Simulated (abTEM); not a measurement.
# Ca₃TlN seen along [001] in a scanning transmission electron microscope

Ca₃TlN (space group Pm3̄m, No. 221), a = 4.954 Å. Multislice simulation (abTEM) with 200 keV electrons focused to a probe of 21 mrad half-angle, through 40 Å of crystal along [001], with the atoms at rest. The potential is that of free atoms plus the change by bonding from a density by PBE in GPAW (a 550 eV cutoff and 5 × 5 × 5 k-points). The annular bright-field detector collects from 10 to 21 mrad. Symbols in the lower left quarter mark the atom columns.

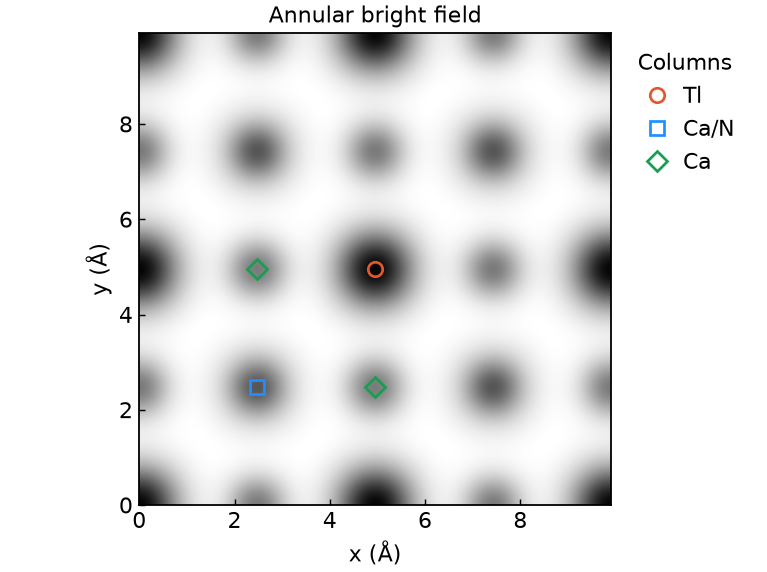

In the annular bright field atoms are dark: the Tl column lies about 38 % under the open gap, Ca/N about 26 % and Ca about 20 %. In the length of one repeat the Ca/N column holds two atoms and the Tl column one.

The run says nothing on whether this crystal structure is the stable one.

The run (abTEM, STEM image, Ca3TlN) took 15 s on 1 thread of Arm Neoverse V1, shared host.
